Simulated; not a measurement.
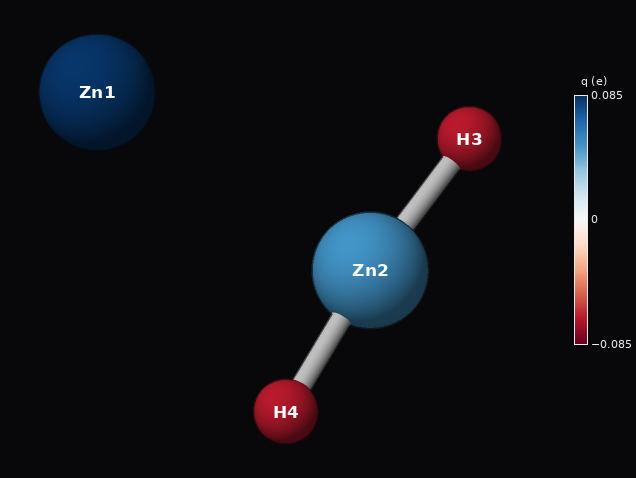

Atoms are coloured by their Mulliken charges. The computed structure is the end point of a PBE0-D4/def2-TZVP optimisation. No frequency run is at hand to confirm it as a minimum. Method: RKS PBE0-D4/def2-TZVP.

Give the Mulliken charges atom by atom.

```
atom  value (e)
 Zn1       0.08
 Zn2       0.05
  H3      −0.07
  H4      −0.07
```

Mulliken values depend strongly on the basis set and can even reverse the polarity of a bond.

Run time: the PBE0-D4/def2-TZVP run behind this (4 atoms in its input) took 17 s (wall time) on 2 threads of Arm Neoverse V1. The host was shared, and the program was a development build.
